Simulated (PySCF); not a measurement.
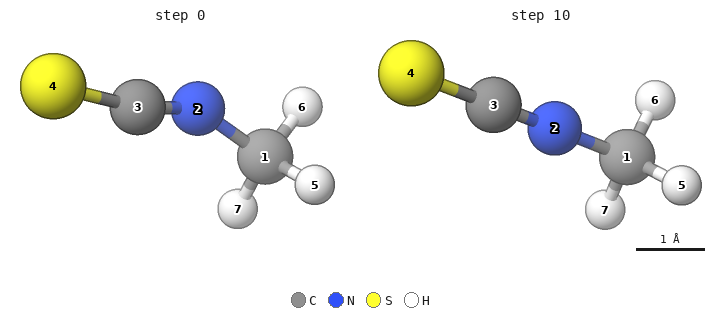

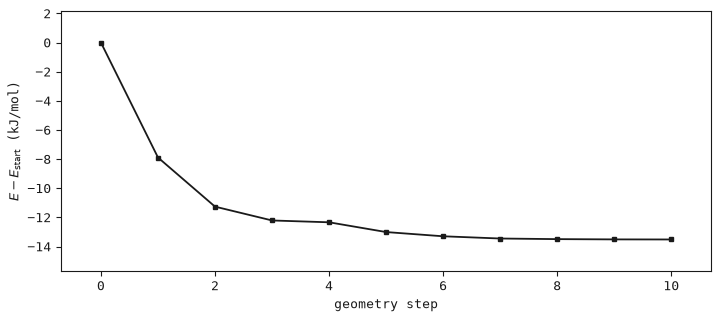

First and last geometry of a relaxation of C₂H₃NS, with the history of the run. A ball-and-stick model, seen from a free direction.

The start comes from GFN2-xTB. Its atoms were then displaced at random by about 0.01 Å.

Computed with PBE0-D3(BJ)/def2-SVP geometry optimisation, gas phase in PySCF. 

**What do the curves and the structures tell?**

It converged. After 10 geometry steps the energy has fallen by 13.5 kJ/mol. The largest move after the best rigid fit is that of N2, 0.32 Å. By element the largest moves are N 0.32 Å, S 0.19 Å, H 0.16 Å, C 0.08 Å. Among the contacts that change: C1–H6 1.129 → 1.102 Å, C3–S4 1.610 → 1.587 Å, C1–H7 1.079 → 1.102 Å, C1–N2 1.385 → 1.399 Å. Bond angles that change, for instance: C1–N2–C3 149.4° → 179.4°, N2–C3–S4 169.6° → 179.9°, N2–C1–H6 106.9° → 110.8°.

The PBE0-D3(BJ)/def2-SVP geometry optimisation behind this (7 atoms in its input) took 16 s on one thread of Arm Neoverse V1, with a peak memory of 0.32 GiB. The host was shared with other jobs, which can slow a run.
